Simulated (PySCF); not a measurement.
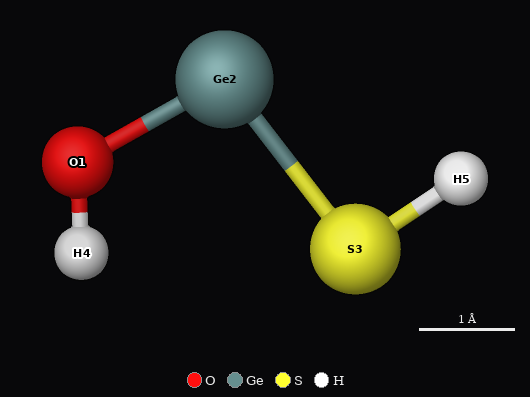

Figure 1. The structure (ball-and-stick view, seen on its broad side; atoms are numbered from 1 in the order of the input). Sticks mark near contacts. Bond lengths as drawn: Ge–O 1.78 Å, Ge–S 2.26 Å, H–O 0.96 Å and H–S 1.34 Å.

## Property calculation, with input and output: GeH₂SO

GeH₂SO, SMILES [OH][Ge][SH], computed with r2SCAN/def2-TZVP, RKS (PySCF 2.14.0).

The geometry comes from this level: PBE0-D4/def2-TZVP.

Input file (input.py)
```python
import numpy
from pyscf import gto, scf, dft, lo

molecule = gto.M(
    atom='''
O   -1.346000  -1.001300   0.399800
Ge  -0.897400   0.628900  -0.164200
S    1.343300   0.336500  -0.206300
H   -0.632500  -1.625200   0.561400
H    1.582700   1.587400  -0.632100
''',
    max_memory=1860,
    verbose=3,
    spin=0,
    basis='def2-tzvp',
    charge=0,
)

myscf = dft.RKS(molecule)
myscf.xc = 'r2scan'
myscf.conv_tol = 1e-10
myscf.grids.level = 4
myscf.kernel()
if not myscf.converged:
    myscf = myscf.newton().run(myscf.mo_coeff, myscf.mo_occ)

etot = myscf.e_tot
print('Final energy', etot)
myscf.analyze()
quad = myscf.quad_moment()
occ = myscf.mo_coeff[:, myscf.mo_occ > 0]
iaos = lo.vec_lowdin(lo.iao.iao(molecule, occ), myscf.get_ovlp())
c = iaos.T @ myscf.get_ovlp() @ occ
pop_iao, q_iao = scf.hf.mulliken_pop(lo.iao.reference_mol(molecule), (c * myscf.mo_occ[myscf.mo_occ > 0]) @ c.T, numpy.eye(c.shape[0]), verbose=0)
print('IAO charges', numpy.round(q_iao, 4))
```

Hardware: 1 thread of Arm Neoverse V2, 24 GiB of memory available, shared host.

Launch command:
```bash
OMP_NUM_THREADS=1 python input.py
```

Output
```
converged SCF energy = -2551.65006562264
Final energy -2551.6500656226426
**** MO energy ****
MO #1   energy= -398.172599234859  occ= 2
MO #2   energy= -88.5367081787518  occ= 2
MO #3   energy= -49.6063587290004  occ= 2
MO #4   energy= -44.0972873230447  occ= 2
MO #5   energy= -44.0957222113725  occ= 2
MO #6   energy= -44.09452793288    occ= 2
MO #7   energy= -18.9650497928523  occ= 2
MO #8   energy= -7.85140943405132  occ= 2
MO #9   energy= -6.17439961408328  occ= 2
MO #10  energy= -5.79584634650836  occ= 2
MO #11  energy= -5.79206083252752  occ= 2
MO #12  energy= -5.79014910346817  occ= 2
MO #13  energy= -4.329884218781    occ= 2
MO #14  energy= -4.32505950562496  occ= 2
MO #15  energy= -4.32079574525924  occ= 2
MO #16  energy= -1.14341331934254  occ= 2
MO #17  energy= -1.13944270802337  occ= 2
MO #18  energy= -1.13817479486376  occ= 2
MO #19  energy= -1.13625209007314  occ= 2
MO #20  energy= -1.13267122827073  occ= 2
MO #21  energy= -0.95625523375756  occ= 2
MO #22  energy= -0.694867399894193 occ= 2
MO #23  energy= -0.512531457127906 occ= 2
MO #24  energy= -0.421890900261559 occ= 2
MO #25  energy= -0.365969188032729 occ= 2
MO #26  energy= -0.314626803191721 occ= 2
MO #27  energy= -0.309907262225204 occ= 2
MO #28  energy= -0.253648856676056 occ= 2
MO #29  energy= -0.241524656285662 occ= 2
MO #30  energy= -0.0986443967096733 occ= 0
MO #31  energy= -0.0252533380321192 occ= 0
MO #32  energy= 0.00663034371166493 occ= 0
MO #33  energy= 0.0192705161873522 occ= 0
MO #34  energy= 0.0908462515533088 occ= 0
MO #35  energy= 0.177777160354831  occ= 0
MO #36  energy= 0.186351964638632  occ= 0
MO #37  energy= 0.201216403354235  occ= 0
MO #38  energy= 0.204086831457084  occ= 0
MO #39  energy= 0.218075727870483  occ= 0
MO #40  energy= 0.25577518326244   occ= 0
MO #41  energy= 0.283266323515125  occ= 0
MO #42  energy= 0.289862967412048  occ= 0
MO #43  energy= 0.30887594251838   occ= 0
MO #44  energy= 0.336530617437164  occ= 0
MO #45  energy= 0.346399604724574  occ= 0
MO #46  energy= 0.371592204474931  occ= 0
MO #47  energy= 0.393535445169738  occ= 0
MO #48  energy= 0.42375100098123   occ= 0
MO #49  energy= 0.466259512059811  occ= 0
MO #50  energy= 0.489543470249014  occ= 0
MO #51  energy= 0.500389523009956  occ= 0
MO #52  energy= 0.518839954154622  occ= 0
MO #53  energy= 0.528884337135666  occ= 0
MO #54  energy= 0.578443573498028  occ= 0
MO #55  energy= 0.629936563236043  occ= 0
MO #56  energy= 0.67308552363783   occ= 0
MO #57  energy= 0.818615093943165  occ= 0
MO #58  energy= 0.840498917936011  occ= 0
MO #59  energy= 0.875887450420018  occ= 0
MO #60  energy= 0.88660245676835   occ= 0
MO #61  energy= 0.890479696065791  occ= 0
MO #62  energy= 0.958396324711288  occ= 0
MO #63  energy= 0.980474757904898  occ= 0
MO #64  energy= 1.06058277196963   occ= 0
MO #65  energy= 1.07853333361558   occ= 0
MO #66  energy= 1.09600463955485   occ= 0
MO #67  energy= 1.1410207474097    occ= 0
MO #68  energy= 1.17087950039481   occ= 0
MO #69  energy= 1.26727468310327   occ= 0
MO #70  energy= 1.33518426015733   occ= 0
MO #71  energy= 1.35602133320171   occ= 0
MO #72  energy= 1.36906871310135   occ= 0
MO #73  energy= 1.4204004978951    occ= 0
MO #74  energy= 1.48957470436324   occ= 0
MO #75  energy= 1.4967710701869    occ= 0
MO #76  energy= 1.55504318479706   occ= 0
MO #77  energy= 1.56127834017543   occ= 0
MO #78  energy= 1.62594588358799   occ= 0
MO #79  energy= 1.63171330230036   occ= 0
MO #80  energy= 1.71397772640659   occ= 0
MO #81  energy= 1.72074565869469   occ= 0
MO #82  energy= 1.77882208384639   occ= 0
MO #83  energy= 1.83176829926937   occ= 0
MO #84  energy= 1.84652973496977   occ= 0
MO #85  energy= 1.88212797377958   occ= 0
MO #86  energy= 1.90765716544465   occ= 0
MO #87  energy= 1.91865737693276   occ= 0
MO #88  energy= 2.03042946420789   occ= 0
MO #89  energy= 2.06161774670603   occ= 0
MO #90  energy= 2.17273195796042   occ= 0
MO #91  energy= 2.2035365229268    occ= 0
MO #92  energy= 2.22798679434809   occ= 0
MO #93  energy= 2.24685090415326   occ= 0
MO #94  energy= 2.35406277585231   occ= 0
MO #95  energy= 2.45198318288036   occ= 0
MO #96  energy= 2.58248969265188   occ= 0
MO #97  energy= 2.62780849153162   occ= 0
MO #98  energy= 2.65821381643566   occ= 0
MO #99  energy= 2.69446659625268   occ= 0
MO #100 energy= 2.72791474439346   occ= 0
MO #101 energy= 2.75682314258039   occ= 0
MO #102 energy= 2.78949930672738   occ= 0
MO #103 energy= 2.87119708344891   occ= 0
MO #104 energy= 2.9648939244303    occ= 0
MO #105 energy= 3.0206149047438    occ= 0
MO #106 energy= 3.2748962401002    occ= 0
MO #107 energy= 3.70138401402447   occ= 0
MO #108 energy= 3.87516942441874   occ= 0
MO #109 energy= 4.05667451201468   occ= 0
MO #110 energy= 4.64205601769196   occ= 0
MO #111 energy= 5.18340226545508   occ= 0
MO #112 energy= 5.20446651603435   occ= 0
MO #113 energy= 5.22930472279937   occ= 0
MO #114 energy= 5.29744502695038   occ= 0
MO #115 energy= 5.48725049482622   occ= 0
MO #116 energy= 5.48949322278971   occ= 0
MO #117 energy= 5.65934494024516   occ= 0
MO #118 energy= 6.27115280838839   occ= 0
MO #119 energy= 6.3988159311663    occ= 0
MO #120 energy= 6.56674265871705   occ= 0
MO #121 energy= 6.56813532760598   occ= 0
MO #122 energy= 7.00578419971105   occ= 0
MO #123 energy= 7.11963636968602   occ= 0
MO #124 energy= 8.86784550085807   occ= 0
MO #125 energy= 8.95964738201496   occ= 0
MO #126 energy= 9.1352207014505    occ= 0
MO #127 energy= 18.7732095274917   occ= 0
MO #128 energy= 43.5395356927226   occ= 0
 ** Mulliken atomic charges  **
charge of    0O =     -0.68020
charge of    1Ge =      0.51703
charge of    2S =     -0.29201
charge of    3H =      0.33867
charge of    4H =      0.11651
Dipole moment(X, Y, Z, Debye):  0.50681,  0.65804, -0.24691
Traceless quadrupole moment (Debye*A):

IAO charges [-0.7209  0.5485 -0.299   0.3576  0.1138]
```

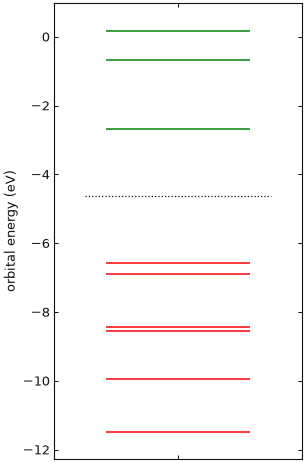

Figure 2. Orbital energies near the frontier; the dotted line parts filled from empty levels, and levels within 0.02 eV of each other stand side by side. Highest filled −6.57 eV, lowest empty −2.68 eV, 3.89 eV apart.

Results in brief

- outcome: converged
- total energy: −2551.650066 hartree
- basis functions: 128
- HOMO: −6.57 eV
- LUMO: −2.68 eV
- dipole moment: 0.87 D
- wall time: 35 s
- peak memory: 0.78 GiB
